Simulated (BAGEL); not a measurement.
# HF/6-31G(d) (density fitting with cc-pvqz-jkfit, spherical functions) run of C4H11P (tert-butylphosphine)

Aim: the energy change on altering one bond length of C4H11P (tert-butylphosphine) at HF/6-31G* (density fitting with cc-pvqz-jkfit, spherical functions), from 2 runs. 

Program for the calculation: BAGEL 1.2.2.

**1. Starting point**

The species is C4H11P (16 atoms), meant as a singlet with charge 0. As SMILES, `CC(C)(C)P`. The shape is that of a PBE0-D4/def2-TZVP optimisation. This is one conformer, not always the lowest.

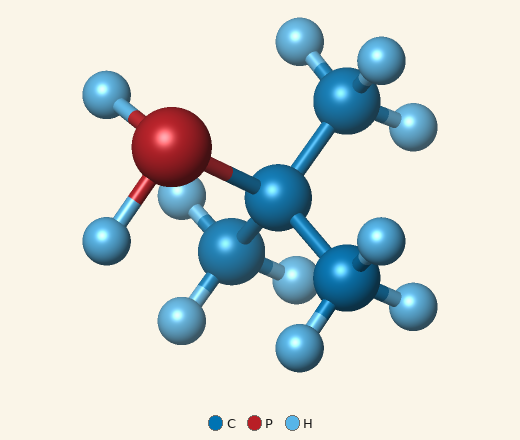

The structure, seen from a chosen angle (carbon blue, phosphorus red, hydrogen blue).

**2. A single-point energy at HF/6-31G(d) (density fitting with cc-pvqz-jkfit, spherical functions)**

The input, job.json:

```json
{ "bagel" : [

{
  "title" : "molecule",
  "basis" : "6-31gs.json",
  "df_basis" : "cc-pvqz-jkfit",
  "angstrom" : true,
  "geometry" : [
    { "atom" : "C", "xyz" : [   -0.741780,    0.582300,   -1.051100 ] },
    { "atom" : "C", "xyz" : [    0.035910,   -0.030370,    0.105610 ] },
    { "atom" : "C", "xyz" : [    1.479480,    0.466250,    0.087120 ] },
    { "atom" : "C", "xyz" : [    0.012170,   -1.553500,    0.003740 ] },
    { "atom" : "P", "xyz" : [   -0.680560,    0.421300,    1.774860 ] },
    { "atom" : "H", "xyz" : [   -0.742250,    1.673450,   -0.997130 ] },
    { "atom" : "H", "xyz" : [   -0.290390,    0.293200,   -2.007510 ] },
    { "atom" : "H", "xyz" : [   -1.780850,    0.244920,   -1.055490 ] },
    { "atom" : "H", "xyz" : [    2.060940,    0.041070,    0.909040 ] },
    { "atom" : "H", "xyz" : [    1.529020,    1.555730,    0.165270 ] },
    { "atom" : "H", "xyz" : [    1.962690,    0.177600,   -0.852030 ] },
    { "atom" : "H", "xyz" : [   -1.010560,   -1.939840,    0.019660 ] },
    { "atom" : "H", "xyz" : [    0.562950,   -2.019500,    0.824670 ] },
    { "atom" : "H", "xyz" : [    0.474130,   -1.873090,   -0.936090 ] },
    { "atom" : "H", "xyz" : [   -0.829160,    1.815640,    1.538880 ] },
    { "atom" : "H", "xyz" : [   -2.041750,    0.144830,    1.470480 ] }
  ]
},
{ "title" : "hf" },
{ "title" : "print", "file" : "orbitals.molden", "orbitals" : true }

]}
```

The basis set 6-31G* is read from a file made from the Basis Set Exchange's data (not shown).

Run with:

```console
BAGEL_NUM_THREADS=1 BAGEL job.json > job.out
```

Log:

```text
* using 1 threads per process

  ===============================================================
  ===============================================================

  *** Geometry ***

  { "atom" : "C", "xyz" : [     -1.401761,      1.100388,     -1.986291 ] },
  { "atom" : "C", "xyz" : [      0.067860,     -0.057391,      0.199574 ] },
  { "atom" : "C", "xyz" : [      2.795812,      0.881085,      0.164633 ] },
  { "atom" : "C", "xyz" : [      0.022998,     -2.935690,      0.007068 ] },
  { "atom" : "P", "xyz" : [     -1.286072,      0.796142,      3.353999 ] },
  { "atom" : "H", "xyz" : [     -1.402649,      3.162362,     -1.884303 ] },
  { "atom" : "H", "xyz" : [     -0.548758,      0.554068,     -3.793644 ] },
  { "atom" : "H", "xyz" : [     -3.365319,      0.462832,     -1.994587 ] },
  { "atom" : "H", "xyz" : [      3.894612,      0.077611,      1.717837 ] },
  { "atom" : "H", "xyz" : [      2.889429,      2.939904,      0.312315 ] },
  { "atom" : "H", "xyz" : [      3.708947,      0.335615,     -1.610103 ] },
  { "atom" : "H", "xyz" : [     -1.909682,     -3.665766,      0.037152 ] },
  { "atom" : "H", "xyz" : [      1.063821,     -3.816302,      1.558400 ] },
  { "atom" : "H", "xyz" : [      0.895976,     -3.539627,     -1.768954 ] },
  { "atom" : "H", "xyz" : [     -1.566885,      3.431062,      2.908062 ] },
  { "atom" : "H", "xyz" : [     -3.858348,      0.273689,      2.778804 ] },

  Number of auxiliary basis functions:     1133

  Since a DF basis is specified, we compute 2- and 3-index integrals:
    o Being stored without compression. Storage requirement is 0.084 GB

  Number of basis functions:       96
  Number of electrons      :       50

    * METHOD: MOLECULE                             0.96

  *** RHF ***

  === Nuclear Repulsion ===
   248.0795958961

      * DIIS with orbital gradients will be used.

  === RHF iteration (6-31gs.json) ===
      0       -498.43661472          0.01322049           0.17
      1       -498.56386452          0.00466773           0.16
      2       -498.58051575          0.00179599           0.16
      3       -498.58288869          0.00029504           0.16
      4       -498.58296501          0.00006265           0.16
      5       -498.58297074          0.00001236           0.17
      6       -498.58297099          0.00000409           0.17
      7       -498.58297102          0.00000117           0.17
      8       -498.58297102          0.00000021           0.16
      9       -498.58297102          0.00000009           0.17
     10       -498.58297102          0.00000003           0.16
     11       -498.58297102          0.00000000           0.17
    * SCF iteration converged.

    * Permanent dipole moment:
           (   -0.019955,    -0.006739,     0.519134) a.u.

    * METHOD: HF                                   2.30

    * METHOD: PRINT                                0.01

  ===============================================================
```

Wall time 3.6 s (1 thread of AMD EPYC 9R45 (Zen 5), shared host); peak memory 0.3 GiB.

**3. The distorted shape at the same level**

The input, calc.json:

```json
{ "bagel": [

{
  "title": "molecule",
  "basis": "6-31gs.json",
  "df_basis": "cc-pvqz-jkfit",
  "angstrom": true,
  "geometry": [
    { "atom": "C", "xyz": [    0.089511,    0.852216,   -1.047588 ] },
    { "atom": "C", "xyz": [    0.867201,    0.239546,    0.109122 ] },
    { "atom": "C", "xyz": [    2.310771,    0.736166,    0.090632 ] },
    { "atom": "C", "xyz": [    0.843461,   -1.283584,    0.007252 ] },
    { "atom": "P", "xyz": [    0.150731,    0.691216,    1.778372 ] },
    { "atom": "H", "xyz": [    0.089041,    1.943366,   -0.993618 ] },
    { "atom": "H", "xyz": [    0.540901,    0.563116,   -2.003998 ] },
    { "atom": "H", "xyz": [   -1.780850,    0.244920,   -1.055490 ] },
    { "atom": "H", "xyz": [    2.892231,    0.310986,    0.912552 ] },
    { "atom": "H", "xyz": [    2.360311,    1.825646,    0.168782 ] },
    { "atom": "H", "xyz": [    2.793981,    0.447516,   -0.848518 ] },
    { "atom": "H", "xyz": [   -0.179269,   -1.669924,    0.023172 ] },
    { "atom": "H", "xyz": [    1.394241,   -1.749584,    0.828182 ] },
    { "atom": "H", "xyz": [    1.305421,   -1.603174,   -0.932578 ] },
    { "atom": "H", "xyz": [    0.002131,    2.085556,    1.542392 ] },
    { "atom": "H", "xyz": [   -1.210459,    0.414746,    1.473992 ] }
  ]
},
{
  "title": "hf",
  "charge": 0
},
{
  "title": "print",
  "file": "orbitals.molden",
  "orbitals": true
}

]}
```

The basis set 6-31G* is read from a file made from the Basis Set Exchange's data (not shown).

Run with:

```console
BAGEL_NUM_THREADS=1 BAGEL calc.json > calc.out
```

Log:

```text
* using 1 threads per process

  ===============================================================
  ===============================================================

  *** Geometry ***

  { "atom" : "C", "xyz" : [      0.169151,      1.610455,     -1.979654 ] },
  { "atom" : "C", "xyz" : [      1.638772,      0.452676,      0.206211 ] },
  { "atom" : "C", "xyz" : [      4.366724,      1.391152,      0.171270 ] },
  { "atom" : "C", "xyz" : [      1.593910,     -2.425622,      0.013704 ] },
  { "atom" : "P", "xyz" : [      0.284840,      1.306209,      3.360636 ] },
  { "atom" : "H", "xyz" : [      0.168263,      3.672430,     -1.877666 ] },
  { "atom" : "H", "xyz" : [      1.022155,      1.064135,     -3.787007 ] },
  { "atom" : "H", "xyz" : [     -3.365319,      0.462832,     -1.994587 ] },
  { "atom" : "H", "xyz" : [      5.465524,      0.587678,      1.724473 ] },
  { "atom" : "H", "xyz" : [      4.460341,      3.449971,      0.318952 ] },
  { "atom" : "H", "xyz" : [      5.279859,      0.845683,     -1.603467 ] },
  { "atom" : "H", "xyz" : [     -0.338769,     -3.155699,      0.043789 ] },
  { "atom" : "H", "xyz" : [      2.634734,     -3.306235,      1.565037 ] },
  { "atom" : "H", "xyz" : [      2.466888,     -3.029560,     -1.762317 ] },
  { "atom" : "H", "xyz" : [      0.004027,      3.941130,      2.914698 ] },
  { "atom" : "H", "xyz" : [     -2.287436,      0.783756,      2.785441 ] },

  Number of auxiliary basis functions:     1133

  Since a DF basis is specified, we compute 2- and 3-index integrals:
    o Being stored without compression. Storage requirement is 0.084 GB

  Number of basis functions:       96
  Number of electrons      :       50

    * METHOD: MOLECULE                             1.03

  *** RHF ***

  === Nuclear Repulsion ===
   245.4420523029

      * DIIS with orbital gradients will be used.

  === RHF iteration (6-31gs.json) ===
      0       -498.28359199          0.01323621           0.17
      1       -498.41142334          0.00567858           0.17
      2       -498.43569182          0.00217029           0.17
      3       -498.43951636          0.00040141           0.17
      4       -498.43967456          0.00010023           0.17
      5       -498.43969518          0.00002585           0.17
      6       -498.43969655          0.00000879           0.17
      7       -498.43969668          0.00000315           0.17
      8       -498.43969670          0.00000080           0.17
      9       -498.43969670          0.00000034           0.17
     10       -498.43969670          0.00000009           0.17
     11       -498.43969670          0.00000004           0.17
     12       -498.43969670          0.00000001           0.17
     13       -498.43969670          0.00000000           0.17
    * SCF iteration converged.

    * Permanent dipole moment:
           (   -0.589669,    -0.142228,     0.405297) a.u.

    * METHOD: HF                                   2.72

    * METHOD: PRINT                                0.01

  ===============================================================
```

Wall time 4.2 s (1 thread of AMD EPYC 9R45 (Zen 5), shared host); peak memory 0.3 GiB.

**4. Outcome**

Level: HF/6-31G* (density fitting with cc-pvqz-jkfit, spherical functions).

```
                                                         quantity          value
                                        first shape: total energy  -498.58297 Eh
                                       first shape: dipole moment         1.32 D
                                         first shape: HOMO energy       -9.64 eV
                                         first shape: LUMO energy        4.52 eV
                                       first shape: HOMO–LUMO gap       14.16 eV
                                    distorted shape: total energy  -498.43970 Eh
                                   distorted shape: dipole moment         1.85 D
                                     distorted shape: HOMO energy       -9.55 eV
                                     distorted shape: LUMO energy        2.51 eV
                                   distorted shape: HOMO–LUMO gap       12.06 eV
energy change with the C1–H8 bond stretched from 1.092 to 1.966 Å       3.899 eV
```

With the C1–H8 bond stretched from 1.092 to 1.966 Å the energy rises by 3.90 eV (376 kJ/mol). The first shape isn't relaxed at this level, so the change isn't measured from a minimum. A restricted reference can't describe the breaking bond well at this length.
